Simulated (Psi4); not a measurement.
# B2NH2OF (SMILES OB1NB1F): B2PLYP/def2-SVP (density fitting for correlation)

What is the vertical ionisation energy of B2NH2OF at B2PLYP/def2-SVP (density fitting for correlation)? 

The results are computed with Psi4 1.11.

3 further runs of the same task are left out: 3 set aside as unsound or not needed.

**1. The structure to begin with**

B2NH2OF has 7 atoms, charge 0, and is taken as a singlet. SMILES: `OB1NB1F`. The coordinates come from a PBE0-D4/def2-TZVP relaxation. This is one conformer, not always the lowest.

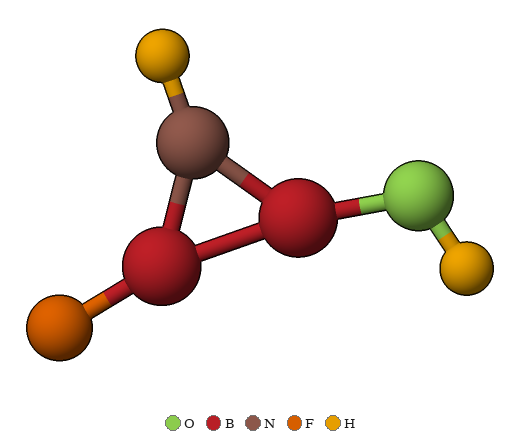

Viewed from a chosen angle; oxygen green, boron red, nitrogen brown, fluorine orange, hydrogen amber.

**2. The energy at B2PLYP/def2-SVP (density fitting for correlation)**

Input file b2fh2no.xyz:

```xyz
7
B2FH2NO
O     -1.276700     0.176400     1.308100
B     -0.379000     0.150200     0.304200
N      0.632200    -0.768200    -0.094800
B      0.587000     0.339700    -0.954100
F      1.250000     0.724100    -2.025300
H     -1.829400     0.960200     1.293400
H      1.077200    -1.650400     0.122900
```

Input file job.py:

```python
import psi4

psi4.set_memory(2200000000)
psi4.set_num_threads(1)
psi4.set_output_file('run.log', False)

with open('b2fh2no.xyz') as f:
    atoms = ''.join(f.readlines()[2:])
m = psi4.geometry('0 1\n' + atoms + 'symmetry c1\nno_reorient\nno_com')

options = {'basis': 'def2-SVP', 'reference': 'rks', 'puream': True, 'e_convergence': 1e-09, 'd_convergence': 1e-08, 'scf_type': 'pk', 'dft_radial_points': 99, 'dft_spherical_points': 590, 'num_frozen_docc': 5}
psi4.set_options(options)

E, wfn = psi4.energy("b2plyp", molecule=m, return_wfn=True)
print(f'total energy {E:.8f} hartree = {E * 27.211386:.5f} eV')
```

On the command line:

```sh
$ python job.py
```

run.log:

```text
[...]
  Running in c1 symmetry.
[...]
  Nuclear repulsion =  135.227784647224979
[...]
  Multiplicity = 1
[...]
  Nalpha       = 18
  Nbeta        = 18
[...]
    Number of basis functions: 80
[...]
   @RKS iter   1:  -279.93810836165147   -5.05699e-01   9.11371e-03 ADIIS/DIIS
[...]
   @RKS iter  11:  -280.15677911469840   -1.64846e-11   9.48192e-09 DIIS
[...]
    Orbital Energies [Eh]
    ---------------------
    Doubly Occupied:
       1A    -25.359252     2A    -19.751304     3A    -14.849450
       4A     -7.168039     5A     -7.145772     6A     -1.351803
       7A     -1.161731     8A     -1.008048     9A     -0.682535
      10A     -0.647471    11A     -0.628230    12A     -0.552378
      13A     -0.545250    14A     -0.495964    15A     -0.457953
      16A     -0.442200    17A     -0.376328    18A     -0.307770
[...]
  @RKS Final Energy:  -280.15677911469840
   => Energetics <=
    Nuclear Repulsion Energy =            135.2277846472249792
    One-Electron Energy =                -652.8785328556234617
    Two-Electron Energy =                 254.2152526195954465
    DFT Exchange-Correlation Energy =     -16.7212835258953980
    Empirical Dispersion Energy =           0.0000000000000000
    VV10 Nonlocal Energy =                  0.0000000000000000
    Total Energy =                       -280.1567791146983950
[...]
 Multipole Moments:
 ------------------------------------------------------------------------------------
     Multipole            Electronic (a.u.)      Nuclear  (a.u.)        Total (a.u.)
 ------------------------------------------------------------------------------------
 L = 1.  Multiply by 2.5417464519 to convert [e a0] to [Debye]
 Dipole X            :        -11.0933421           10.8651693           -0.2281728
 Dipole Y            :         -8.2966684            8.1447196           -0.1519488
 Dipole Z            :         19.7718966          -19.3880231            0.3838735
 Magnitude           :                                                    0.4717098
[...]
```

Standard output:

```text
total energy -280.38261785 hartree = -7629.59964 eV
```

It took 11 s on 1 thread of AMD EPYC 9B14 (Zen 4), shared host; peak memory 1 GiB.

**3. The doublet cation at the same level**

Input file input.json:

```json
{
 "schema_name": "qcschema_input",
 "schema_version": 1,
 "molecule": {
  "schema_name": "qcschema_molecule",
  "schema_version": 2,
  "symbols": ["O", "B", "N", "B", "F", "H", "H"],
  "geometry": [-2.41261334, 0.33334769, 2.47195074, -0.7162062, 0.28383686, 0.57485469, 1.19468486, -1.45168761, -0.17914604, 1.10926924, 0.64193996, -1.8029877, 2.36215766, 1.36835069, -3.82726232, -3.45706497, 1.81451502, 2.44417177, 2.03561298, -3.118804, 0.23224734],
  "molecular_charge": 1,
  "molecular_multiplicity": 2,
  "fix_symmetry": "c1"
 },
 "driver": "energy",
 "model": {
  "method": "b2plyp",
  "basis": "def2-SVP"
 },
 "keywords": {
  "reference": "uks",
  "puream": true,
  "e_convergence": 1e-09,
  "d_convergence": 1e-08,
  "scf_type": "pk",
  "dft_radial_points": 99,
  "dft_spherical_points": 590,
  "num_frozen_docc": 5,
  "maxiter": 100
 }
}
```

On the command line:

```sh
$ psi4 --qcschema input.json -n 1 --memory 2200MB
```

stdout:

```text
[...]
  Running in c1 symmetry.
[...]
  Nuclear repulsion =  135.227784738230014
[...]
  Multiplicity = 2
[...]
  Nalpha       = 18
  Nbeta        = 17
[...]
    Number of basis functions: 80
[...]
   @UKS iter   1:  -279.63948645030234   -2.07077e-01   8.09055e-03 DIIS/ADIIS
[...]
   @UKS iter  16:  -279.80319862695779   -3.18323e-12   4.47749e-09 DIIS
[...]
   @S^2 Observed:                7.542213797E-01
[...]
    Orbital Energies [Eh]
    ---------------------
    Alpha Occupied:
       1A    -25.622569     2A    -20.013138     3A    -15.142929
       4A     -7.502439     5A     -7.475230     6A     -1.608667
       7A     -1.417981     8A     -1.309279     9A     -0.980948
      10A     -0.900634    11A     -0.880745    12A     -0.818402
      13A     -0.797312    14A     -0.765009    15A     -0.718063
      16A     -0.716963    17A     -0.654191    18A     -0.641848
    Alpha Virtual:
      19A     -0.206838    20A     -0.122580    21A     -0.116047
      22A     -0.106640    23A     -0.080523    24A     -0.036059
      25A      0.020628    26A      0.049402    27A      0.090996
[...]
  @UKS Final Energy:  -279.80319862695779
   => Energetics <=
    Nuclear Repulsion Energy =            135.2277847382300138
    One-Electron Energy =                -643.0861145802659848
    Two-Electron Energy =                 244.5964499408371466
    DFT Exchange-Correlation Energy =     -16.5413187257589662
    Empirical Dispersion Energy =           0.0000000000000000
    VV10 Nonlocal Energy =                  0.0000000000000000
    Total Energy =                       -279.8031986269577942
[...]
 Multipole Moments:
 ------------------------------------------------------------------------------------
     Multipole            Electronic (a.u.)      Nuclear  (a.u.)        Total (a.u.)
 ------------------------------------------------------------------------------------
 L = 1.  Multiply by 2.5417464519 to convert [e a0] to [Debye]
 Dipole X            :          1.3670396           -1.9078476           -0.5408080
 Dipole Y            :          1.6902849           -1.6539766            0.0363083
 Dipole Z            :         -2.9516196            3.5364990            0.5848794
 Magnitude           :                                                    0.7974181
[...]
```

The result, in JSON:

```text
{
 "driver": "energy",
 "model": {
  "method": "b2plyp",
  "basis": "def2-SVP"
 },
 "success": true,
 "return_result": -280.02807820297824,
 "properties": {
  "calcinfo_nbasis": 80,
  "calcinfo_nmo": 80,
  "calcinfo_nalpha": 18,
  "calcinfo_nbeta": 17,
  "calcinfo_natom": 7,
  "nuclear_repulsion_energy": 135.22778473823,
  "return_energy": -280.02807820297824,
  "scf_one_electron_energy": -643.086114580266,
  "scf_two_electron_energy": 244.59644994083715,
  "scf_xc_energy": -16.541318725758966,
  "scf_dipole_moment": [-0.5408080194462448, 0.03630828641607686, 0.5848794393149985],
  "scf_total_energy": -279.8031986269578,
  "scf_iterations": 16
 }
}
```

It took 20 s on 1 thread of AMD EPYC 9B14 (Zen 4), shared host; peak memory 1 GiB.

**4. What came out**

At B2PLYP/def2-SVP (density fitting for correlation), 5 core orbitals frozen:

| quantity | value |
| --- | --- |
| singlet B2NH2OF: total energy | -280.38262 Eh |
| singlet B2NH2OF: HOMO energy (SCF part's orbitals) | -8.37 eV |
| singlet B2NH2OF: LUMO energy (SCF part's orbitals) | 1.98 eV |
| singlet B2NH2OF: HOMO–LUMO gap (SCF part's orbitals) | 10.35 eV |
| doublet cation: total energy | -280.02808 Eh |
| doublet cation: HOMO energy (SCF part's orbitals) (highest over α and β) | -17.42 eV |
| doublet cation: LUMO energy (SCF part's orbitals) (lowest over α and β) | -10.85 eV |
| doublet cation: ⟨S²⟩ | 0.754 |
| vertical ionisation energy (to the doublet cation) | 9.648 eV |

**Reading.** The vertical ionisation energy comes to 9.65 eV (222 kcal/mol). −ε(HOMO) before ionisation, 8.37 eV, is 1.27 eV below this ionisation energy.
